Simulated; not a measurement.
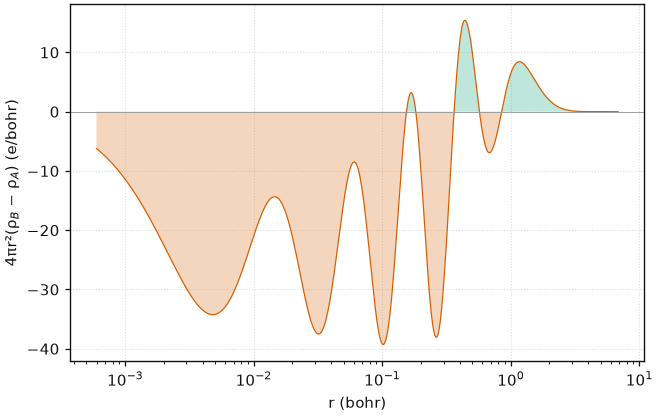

Two nuclei with the same 79 electrons, [Xe] 4f14 5d10 6s1, were computed: Po⁵⁺; Pu¹⁵⁺. Computed with the in-house radial solver: Dirac Kohn-Sham, LDA (Slater exchange, Perdew-Wang correlation), spin-unpolarised, spherical densities, finite nucleus.

The plot shows the radial density of run B less that of run A; on the logarithmic r axis, areas aren't charges.

Question: Assign A and B and describe the change of the density.

Answer: A is Pu¹⁵⁺; B is Po⁵⁺. B holds 8.8 electrons more than A where the difference is positive (most at r = 0.44 bohr) and 8.8 electrons fewer where it is negative (most at r = 0.10 bohr), with no net change. The larger nuclear charge draws every shell in.

Cost: two timed runs behind this needed 0.22 s of wall time each, on one thread (processor not recorded).
